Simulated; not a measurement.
# Calculations on CH₃ClOSi

Part 1: Relaxation

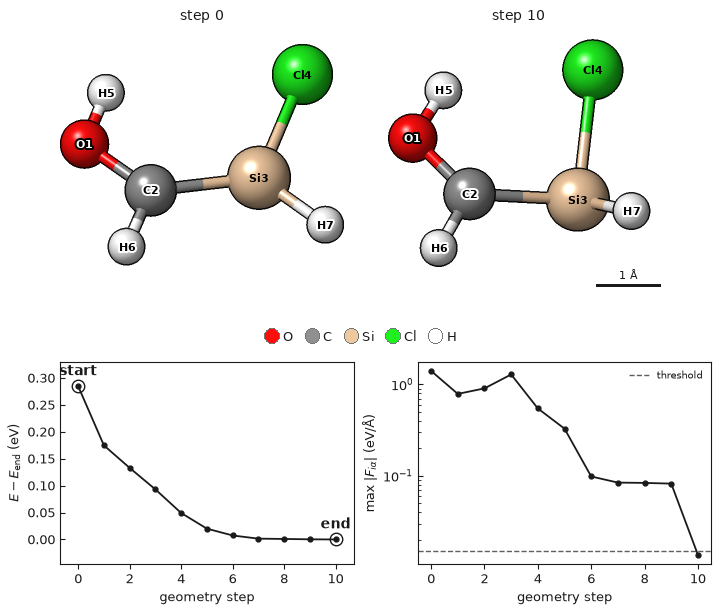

First and last geometry of a relaxation of CH₃ClOSi, with the history of the run. Style: ball-and-stick. Shown at a tilt.

The run was meant to prepare an end point of a later path (torsion) calculation, from a guessed geometry; whether the relaxed structure still is that end point isn't judged here.

The calculation used RKS B3LYP-D4/cc-pVDZ.

The input:
```yaml
crystal:
  periodic: [false, false, false]
  atoms:
    - { symbol: O, position_ang: [-0.83447, 1.55569, -0.04877] }
    - { symbol: C, position_ang: [0.16047, 0.72198, 0.44325] }
    - { symbol: Si, position_ang: [0.37635, -0.98762, 0.06789] }
    - { symbol: Cl, position_ang: [-0.58119, -1.85488, -1.47973] }
    - { symbol: H, position_ang: [-1.23244, 1.15964, -0.82991] }
    - { symbol: H, position_ang: [0.63339, 1.18494, 1.29518] }
    - { symbol: H, position_ang: [1.47788, -1.77975, 0.55209] }
basis:
  gaussian: { orbitals: cc-pVDZ }
hamiltonian:
  xc: b3lyp
  dispersion: d4
relax:
  f_tol: 0.015
  max_steps: 40
```

Command:
```bash
dft run input.yaml --threads 1 --pin off --max-ram 2048MiB --backend cpu --events-out ev --progress --plain --runs-dir out
```

> What do the curves and the structures tell?

It converged. After 10 geometry steps the energy has fallen by 0.285 eV. The largest force component goes from 1.4 to 0.014 eV/Å. The largest move after the best rigid fit is that of Si3, 0.47 Å. By element the largest moves are Si 0.47 Å, Cl 0.41 Å, H 0.37 Å, O 0.23 Å, C 0.09 Å. Among the contacts that change: Si3–Cl4 2.016 → 2.165 Å, C2–Si3 1.764 → 1.830 Å, O1–C2 1.388 → 1.323 Å, Si3–H7 1.441 → 1.502 Å. Among the angles between lasting bonds that change: C2–Si3–Cl4 121.5° → 99.1°, C2–Si3–H7 123.7° → 104.7°, Cl4–Si3–H7 112.6° → 107.2°. The run took of the order of 40 core-seconds on a shared host.

Part 2: Relaxation

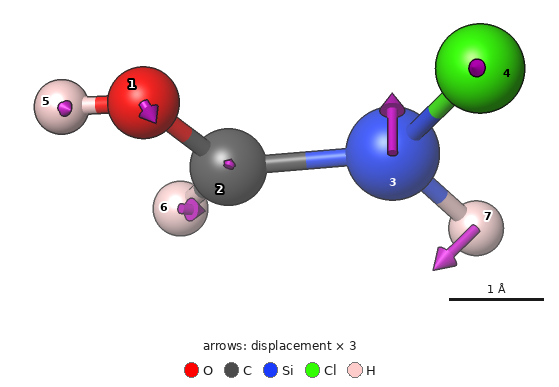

This is a relaxation of CH$_{3}$ClOSi. The starting structure is drawn; purple arrows show the displacements, 3 times their true length. The two geometries are superimposed by the best rigid fit.

A ball-and-stick model, seen from a free direction.

The run was meant to prepare an end point of a later path (torsion) calculation, from a guessed geometry; whether the relaxed structure still is that end point isn't judged here.

These are results of an electronic-structure code, RKS B3LYP-D4/cc-pVDZ, not measurements.

Input
```yaml
crystal:
  periodic: [false, false, false]
  atoms:
    - { symbol: O, position_ang: [-0.83447, 1.55569, -0.04877] }
    - { symbol: C, position_ang: [0.16047, 0.72198, 0.44325] }
    - { symbol: Si, position_ang: [1.44745, 1.17226, 1.56181] }
    - { symbol: Cl, position_ang: [1.38157, 2.8971, 2.60332] }
    - { symbol: H, position_ang: [-1.23244, 1.15964, -0.82991] }
    - { symbol: H, position_ang: [0.20769, -0.17683, -0.15146] }
    - { symbol: H, position_ang: [2.40554, 0.23853, 2.09613] }
basis:
  gaussian: { orbitals: cc-pVDZ }
hamiltonian:
  xc: b3lyp
  dispersion: d4
relax:
  f_tol: 0.015
  max_steps: 40
output:
  orbitals: {}
```

Launched with:
```bash
dft run input.yaml --threads 1 --pin off --max-ram 2048MiB --backend cpu --events-out ev --progress --plain --runs-dir out
```

What did the optimiser do to the structure, and how much energy did it gain?

Answer. The atom that moves furthest after the best rigid fit is Si3 (0.27 Å). Largest moves by element: Si 0.27 Å, H 0.24 Å, O 0.10 Å, Cl 0.07 Å, C 0.04 Å. Near-neighbour distances that change, for instance: Si3–Cl4 2.016 → 2.101 Å, Si3–H7 1.441 → 1.491 Å, O1–C2 1.388 → 1.349 Å, C2–H6 1.079 → 1.103 Å. Bond angles that change, for instance: C2–Si3–H7 123.7° → 110.9°, Si3–C2–H6 122.0° → 115.2°, O1–C2–H6 109.7° → 116.3°. The energy falls by 0.213 eV in 9 accepted moves (10 points after the start). The largest force component goes from 1.5 to 0.0058 eV/Å. The line search rejected the trial step at point 4 of the run, counted from 0. The run took of the order of 40 core-seconds on a shared host.

Part 3: Path

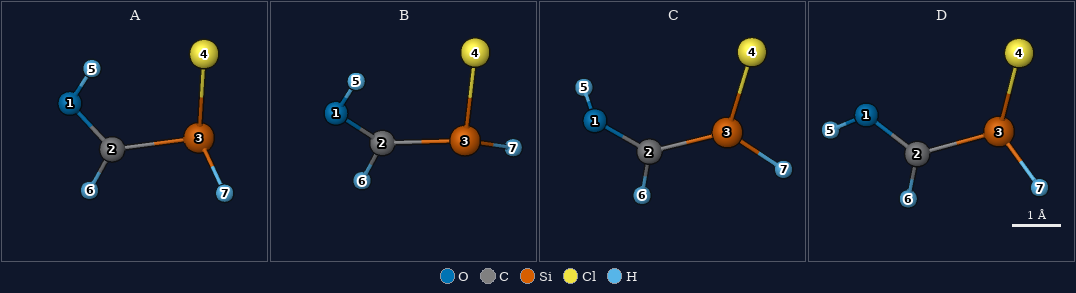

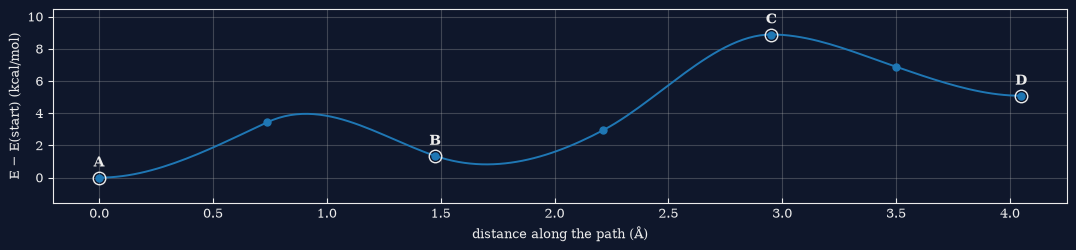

A nudged-elastic-band calculation for CH$_{3}$ClOSi. Images are numbered from 0 (start) to 6 (end). Frames A to D are images 0, 2, 4, 6. Style: ball-and-stick. Shown at a tilt.

Computed with RKS B3LYP-D4/cc-pVDZ. Run with 5 movable images; climbing image; force threshold 0.05 eV/Å; iteration limit 60; starting path through a guess of the saddle point.

What happens along the path, and what is the barrier?

Answer. The energy climbs by 8.9 kcal/mol to image 4 and then falls by 3.8 kcal/mol, so the end point sits at +5.1 kcal/mol. The profile has 2 maxima (images 1, 4) with a dip at image 2 (+1.3 kcal/mol), so the process runs in steps. The path has more than one stage, and so few images may leave a stage unresolved. No bond forms or breaks between the ends. Among the angles between lasting bonds that change up to the highest image: C2–Si3–Cl4 99.1° → 123.3°, C2–Si3–H7 104.7° → 123.4°. The band converged in 17 iterations. The largest component of the band force went from 17 to 0.028 eV/Å. The climbing image converged on the top of the path. Its vibrational analysis gives one imaginary mode (363i cm⁻¹), as a transition state must have.
